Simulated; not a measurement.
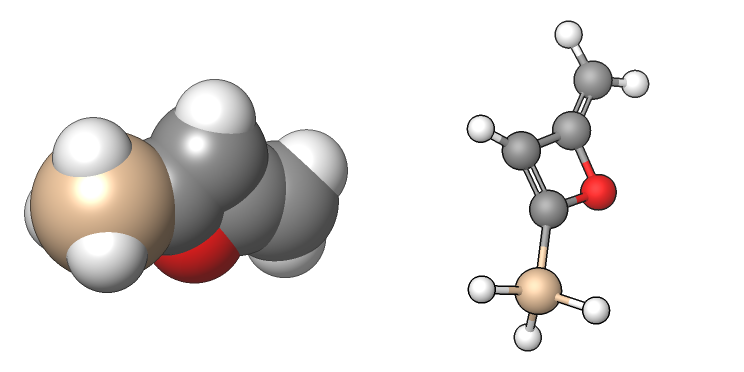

(Drawn from a calculation with the program.)

The same structure drawn twice, from different directions. Colours: carbon grey, silicon light orange, oxygen red, hydrogen white.

What is the molecular formula?

Answer. C₄H₆OSi, 12 atoms: 4 carbon, 6 hydrogen, 1 oxygen and 1 silicon.

What is its SMILES?

Answer. C=C1C=C([SiH3])O1

Name some functional groups or characteristic bonds that it holds.

Answer. Among them: ether, alkene, Si–H bond.

Describe its rings.

Answer. Independent rings (smallest set): 1 of 4 members.

Count the bonded pairs by element.

Answer. 3 C–C, 3 C–H, 3 Si–H, 2 C–O, 1 C–Si.

Time and hardware: the run behind this (12 atoms in its input) took 13 s of wall time on 4 threads of Arm Neoverse V1. The host was shared, and the program was a development build.
